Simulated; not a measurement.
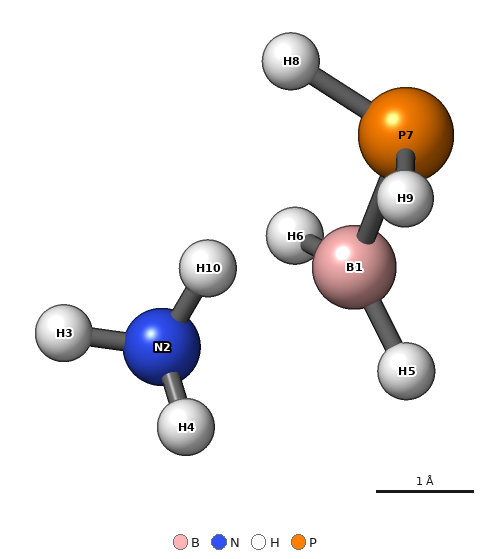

The starting structure (ball-and-stick view, seen at a tilt; atoms are numbered from 1 in the order of the input).

Geometry relaxation, with input and output: BPNH7 (part 1 of 2)

BPNH7, computed with RKS B3LYP/def2-SVP.

It belongs to a series of runs on one base structure; here: end point B relaxed. Figures and captions count atoms from 1; the log counts them from 0 in places.

**Input**
```yaml
crystal:
  periodic: [false, false, false]
  atoms:
    - { symbol: B, position_ang: [-0.050316, 0.565952, -0.357074] }
    - { symbol: "N", position_ang: [-0.144535, -0.159173, 2.279719] }
    - { symbol: H, position_ang: [-0.83336, -0.588257, 2.903991] }
    - { symbol: H, position_ang: [0.779762, -0.256853, 2.705933] }
    - { symbol: H, position_ang: [1.09681, 0.213316, -0.44237] }
    - { symbol: H, position_ang: [-0.936532, -0.091012, -0.837568] }
    - { symbol: P, position_ang: [-0.418864, 2.383164, 0.077505] }
    - { symbol: H, position_ang: [-1.655676, 2.299233, 0.776999] }
    - { symbol: H, position_ang: [0.421057, 2.634855, 1.200442] }
    - { symbol: H, position_ang: [-0.349046, 0.857073, 2.219022] }
basis:
  gaussian: { orbitals: def2-SVP }
hamiltonian:
  xc: b3lyp
relax:
  f_tol: 0.03
  max_steps: 50
```

Machine: 1 thread of Arm Neoverse V1, 24 GiB of memory available, shared host.

Launch command:
```bash
dft run input.yaml --threads 1 --pin off --max-ram 2048MiB --backend cpu --events-out ev --progress --plain --runs-dir out
```

**Output**
```
The last accepted step is kept in [file] (removed where the run ends without a failure and the disk answers)
Engine: dft, aarch64-unknown-linux-gnu
Functional definition: B3LYP
  parameter a0 = 0.2
  parameter ax = 0.72
  parameter ac = 0.81
  exchange = (1 - a0 - ax)*slater_x + ax*b88_x + a0*exact_x
  correlation = (1 - ac)*vwn_rpa_c + ac*lyp_c
881 factors; integrals over basis functions are off by at most 5.1e-4 eV
mean field evaluation 1: about -11558.3208 eV, gradient 5.3e1 eV
mean field evaluation 2: about -11548.5134 eV, gradient 8.0e1 eV
mean field evaluation 4: about -11564.5024 eV, gradient 4.0e0 eV
mean field evaluation 8: about -11564.5764 eV, gradient 4.7e-2 eV
mean field -11564.57638120 eV, -424.9903432577 hartree, gradient 7.6e-5 eV, S^2 0.000000; 0 other end points of the search recorded, 0 dependent functions left out
the calculation of the forces begins
reference -11564.57662752 eV, -424.9903523098 hartree; 17, 17 occupied and 64, 64 virtual orbitals, 881 factors
relax step   1: F+E_penalty+E_count = -11564.57638120 eV  Δ(F+E_penalty+E_count) = +0.000e0 eV  max|allowed force component| = 8.584e-1 eV/Å  Δτ_max = 0.0000 Å  (23 SCF iters, accepted)
these checks for a lower state are left out or cut short: starts, cluster_reference, orbital_swaps, neighbouring_geometries, increment
881 factors; integrals over basis functions are off by at most 5.4e-4 eV
mean field evaluation 16: about -11564.3706 eV, gradient 8.8e0 eV
mean field -11564.69170019 eV, -424.9945811525 hartree, gradient 9.8e-6 eV, S^2 0.000000; 0 other end points of the search recorded, 0 dependent functions left out
[... from here on the field's lines of each further geometry are left out, up to the last ...]
relax step   2: F+E_penalty+E_count = -11564.69170019 eV  Δ(F+E_penalty+E_count) = -1.153e-1 eV  max|allowed force component| = 1.212e0 eV/Å  Δτ_max = 0.1949 Å  (28 SCF iters, accepted)
relax step   3: F+E_penalty+E_count = -11564.84857457 eV  Δ(F+E_penalty+E_count) = -1.569e-1 eV  max|allowed force component| = 1.766e0 eV/Å  Δτ_max = 0.1952 Å  (27 SCF iters, accepted)
relax step   4: F+E_penalty+E_count = -11565.16418992 eV  Δ(F+E_penalty+E_count) = -3.156e-1 eV  max|allowed force component| = 1.382e0 eV/Å  Δτ_max = 0.1958 Å  (27 SCF iters, accepted)
relax step   5: F+E_penalty+E_count = -11565.52076155 eV  Δ(F+E_penalty+E_count) = -3.566e-1 eV  max|allowed force component| = 6.935e-1 eV/Å  Δτ_max = 0.1943 Å  (26 SCF iters, accepted)
relax step   6: F+E_penalty+E_count = -11565.24773989 eV  Δ(F+E_penalty+E_count) = +2.730e-1 eV  max|allowed force component| = 4.158e0 eV/Å  Δτ_max = 0.1881 Å  (26 SCF iters, rejected (line search))
relax step   7: F+E_penalty+E_count = -11565.58133394 eV  Δ(F+E_penalty+E_count) = -6.057e-2 eV  max|allowed force component| = 1.307e-1 eV/Å  Δτ_max = 0.0901 Å  (27 SCF iters, accepted)
relax step   8: F+E_penalty+E_count = -11565.59253302 eV  Δ(F+E_penalty+E_count) = -1.120e-2 eV  max|allowed force component| = 1.069e-1 eV/Å  Δτ_max = 0.1000 Å  (26 SCF iters, accepted)
relax step   9: F+E_penalty+E_count = -11565.60810545 eV  Δ(F+E_penalty+E_count) = -1.557e-2 eV  max|allowed force component| = 1.083e-1 eV/Å  Δτ_max = 0.1500 Å  (25 SCF iters, accepted)
relax step  10: F+E_penalty+E_count = -11565.61846458 eV  Δ(F+E_penalty+E_count) = -1.036e-2 eV  max|allowed force component| = 6.597e-1 eV/Å  Δτ_max = 0.1945 Å  (25 SCF iters, accepted)
relax step  11: F+E_penalty+E_count = -11565.67025300 eV  Δ(F+E_penalty+E_count) = -5.179e-2 eV  max|allowed force component| = 1.006e-1 eV/Å  Δτ_max = 0.2000 Å  (25 SCF iters, accepted)
relax step  12: F+E_penalty+E_count = -11565.68489221 eV  Δ(F+E_penalty+E_count) = -1.464e-2 eV  max|allowed force component| = 3.569e-2 eV/Å  Δτ_max = 0.1576 Å  (25 SCF iters, accepted)
relax step  13: F+E_penalty+E_count = -11565.68408243 eV  Δ(F+E_penalty+E_count) = +8.098e-4 eV  max|allowed force component| = 6.264e-2 eV/Å  Δτ_max = 0.0134 Å  (21 SCF iters, rejected (line search))
relax step  14: F+E_penalty+E_count = -11565.68525527 eV  Δ(F+E_penalty+E_count) = -3.631e-4 eV  max|allowed force component| = 1.286e-2 eV/Å  Δτ_max = 0.0065 Å  (20 SCF iters, accepted)
relax step  15: F+E_penalty+E_count = -11565.68419675 eV  Δ(F+E_penalty+E_count) = +1.059e-3 eV  max|allowed force component| = 2.628e-1 eV/Å  Δτ_max = 0.0983 Å  (25 SCF iters, rejected (line search))
relax step  16: F+E_penalty+E_count = -11565.68684819 eV  Δ(F+E_penalty+E_count) = -1.593e-3 eV  max|allowed force component| = 1.350e-2 eV/Å  Δτ_max = 0.0484 Å  (27 SCF iters, accepted)
relax step  17: F+E_penalty+E_count = -11565.68711374 eV  Δ(F+E_penalty+E_count) = -2.656e-4 eV  max|allowed force component| = 8.248e-2 eV/Å  Δτ_max = 0.0407 Å  (26 SCF iters, accepted)
relax step  18: F+E_penalty+E_count = -11565.68712572 eV  Δ(F+E_penalty+E_count) = -1.198e-5 eV  max|allowed force component| = 4.052e-2 eV/Å  Δτ_max = 0.0086 Å  (22 SCF iters, accepted)
the calculation of the forces begins
reference -11565.68751471 eV, -425.0311766609 hartree; 17, 17 occupied and 64, 64 virtual orbitals, 881 factors
relax step  19: F+E_penalty+E_count = -11565.68727130 eV  Δ(F+E_penalty+E_count) = -1.456e-4 eV  max|allowed force component| = 5.319e-4 eV/Å  Δτ_max = 0.0050 Å  (21 SCF iters, accepted)
```

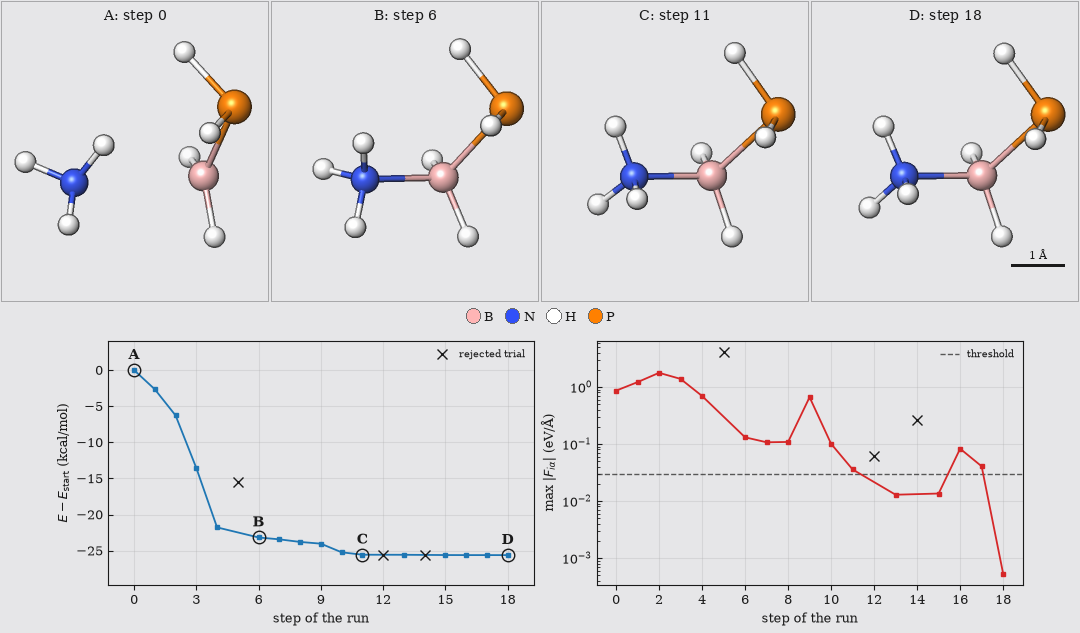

Frames of the relaxation (ball-and-stick view, seen at a tilt) above the curves, on which the letters mark them (the first geometry is step 0 here and step 1 in the log).

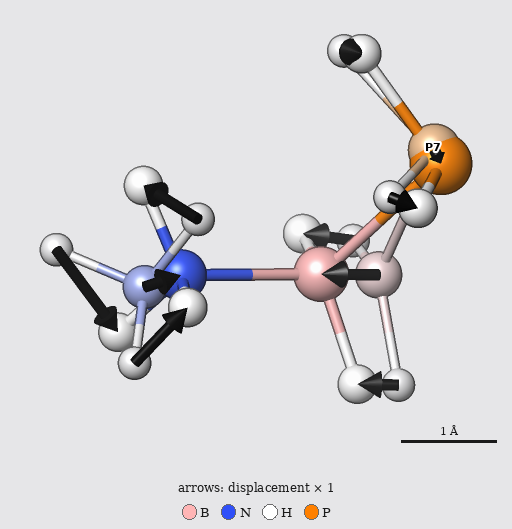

Start (faint) and end (solid) with the displacements as black arrows, at true length (ball-and-stick view, seen at a tilt). The two geometries are laid on each other by the best rigid fit. The largest move after the best rigid fit is that of H3, 1.19 Å. Largest moves by element: H 1.19 Å, B 0.67 Å, N 0.44 Å, P 0.16 Å. Distances before and after: B1–N2 2.736 → 1.644 Å, B1–P7 1.904 → 1.974 Å, B1–H5 1.203 → 1.220 Å, P7–H8 1.423 → 1.438 Å. New bonds form: B1–N2 (2.74 → 1.64 Å). Among the angles that change: H5–B1–P7 118.7° → 110.7°, H5–B1–H6 120.9° → 113.0°, H6–B1–P7 118.0° → 110.7°. Over 18 geometry steps the energy falls by 25.6 kcal/mol. The largest force component goes from 0.86 to 0.00053 eV/Å. The line search rejected the trial steps at points 5, 12, 14 (counted from 0) and went back. (Atoms are counted from 1 in the order of the input.)

```
881 factors; integrals over basis functions are off by at most 6.4e-4 eV
mean field -11565.68727130 eV, -425.0311677157 hartree, gradient 1.2e-5 eV, S^2 0.000000; 1 other end points of the search recorded, 0 dependent functions left out
the calculation of the forces begins
reference -11565.68751471 eV, -425.0311766609 hartree; 17, 17 occupied and 64, 64 virtual orbitals, 881 factors
Total energy: -11565.68751471 eV, -425.0311766609 hartree
Atom 0 at    -0.162397     0.397312     0.293023 Å, force    -0.000108     0.000452    -0.000206 eV/Å
Atom 1 at    -0.175700     0.031053     1.895746 Å, force     0.000162    -0.000198    -0.000485 eV/Å
Atom 2 at    -0.106980    -0.979494     2.053863 Å, force     0.000011     0.000061     0.000154 eV/Å
Atom 3 at     0.606373     0.480050     2.380762 Å, force    -0.000060    -0.000030     0.000044 eV/Å
Atom 4 at     0.898863    -0.028108    -0.131867 Å, force    -0.000275     0.000094     0.000149 eV/Å
Atom 5 at    -1.129500    -0.174387    -0.181989 Å, force    -0.000151    -0.000089     0.000236 eV/Å
Atom 6 at    -0.296219     2.346968     0.013304 Å, force     0.000318    -0.000469    -0.000425 eV/Å
Atom 7 at    -1.385078     2.636502     0.907408 Å, force    -0.000331     0.000120    -0.000270 eV/Å
Atom 8 at     0.696840     2.786480     0.956384 Å, force     0.000254     0.000328     0.000532 eV/Å
Atom 9 at    -1.036902     0.361922     2.339965 Å, force     0.000179    -0.000270     0.000271 eV/Å
Dipole moment:     0.011975    -0.579299     1.208641 e Å
```

**Trajectory as extended XYZ (Å, eV, eV/Å), 19 frames, from step=1 to step=19**
```
10
Properties=species:S:1:pos:R:3:forces:R:3 step=1 energy=-11564.57638
B    -0.0503    0.5660   -0.3571   -0.0260  -0.0089   0.3907
N    -0.1445   -0.1592    2.2797   -0.1506   0.7327  -0.3127
H    -0.8334   -0.5883    2.9040    0.1040   0.0419  -0.1093
H     0.7798   -0.2569    2.7059   -0.0932  -0.0148  -0.0054
H     1.0968    0.2133   -0.4424    0.0025   0.0114  -0.0179
H    -0.9365   -0.0910   -0.8376    0.0001  -0.0278   0.0331
P    -0.4189    2.3832    0.0775    0.0067   0.1174  -0.2615
H    -1.6557    2.2992    0.7770    0.0001  -0.0013  -0.0029
H     0.4211    2.6349    1.2004    0.0110   0.0076  -0.0331
H    -0.3490    0.8571    2.2190    0.1454  -0.8584   0.3190
10
Properties=species:S:1:pos:R:3:forces:R:3 step=2 energy=-11564.69170
B    -0.0590    0.5500   -0.2646    0.0190  -0.0345   0.3005
N    -0.1426   -0.1209    2.2285   -0.3583   0.9513   0.1133
H    -0.8206   -0.6819    2.7707    0.2528   0.2704  -0.3504
H     0.7790   -0.3010    2.6391   -0.0783   0.0039  -0.1151
H     1.0898    0.2111   -0.3899    0.0131  -0.0309   0.0656
H    -0.9380   -0.1158   -0.7484   -0.0267  -0.0863   0.1220
P    -0.4188    2.4046    0.0176    0.0121   0.0164  -0.1559
H    -1.6505    2.3362    0.7289   -0.0201   0.0510   0.0414
H     0.4218    2.6838    1.1340    0.0003   0.0707   0.0188
H    -0.3518    0.8922    2.4107    0.1863  -1.2118  -0.0402
10
Properties=species:S:1:pos:R:3:forces:R:3 step=3 energy=-11564.84857
B    -0.0630    0.5142   -0.1354    0.0124  -0.2240   0.7407
N    -0.1395   -0.0586    2.1155   -0.5906   1.1801   0.6249
H    -0.8146   -0.7089    2.5775    0.4150   0.5844  -0.5508
H     0.7785   -0.3026    2.5098   -0.1107   0.0693  -0.2361
H     1.0856    0.1777   -0.2767    0.0367  -0.0065  -0.0212
H    -0.9396   -0.1689   -0.6022   -0.0261  -0.0711   0.0806
P    -0.4173    2.3952    0.0132    0.0197   0.0964  -0.2700
H    -1.6486    2.3604    0.7298   -0.0231   0.0573   0.0831
H     0.4197    2.7217    1.1209   -0.0135   0.0795   0.0535
H    -0.3519    0.9281    2.4743    0.2802  -1.7656  -0.5047
10
Properties=species:S:1:pos:R:3:forces:R:3 step=4 energy=-11565.16419
B    -0.0650    0.4721    0.0183   -0.0364  -0.4605   1.3818
N    -0.1384    0.0012    1.9904   -0.3830   0.7974   0.5624
H    -0.8104   -0.6924    2.3824    0.2777   0.5172  -0.5327
H     0.7758   -0.2854    2.3661   -0.0811   0.0867  -0.2936
H     1.0822    0.1409   -0.1509    0.0878   0.0284  -0.2223
H    -0.9389   -0.2235   -0.4391   -0.0176  -0.0310  -0.0734
P    -0.4149    2.3726    0.0305    0.0307   0.2367  -0.4587
H    -1.6481    2.3826    0.7482   -0.0197   0.0429   0.1278
H     0.4149    2.7595    1.1278   -0.0330   0.0581   0.0826
H    -0.3479    0.9307    2.4527    0.1745  -1.2759  -0.5739
```

The B3LYP/def2-SVP relaxation behind this (10 atoms in its input) needed 62 s on one thread of Arm Neoverse V1. The machine was shared with other jobs. The program was a development build.
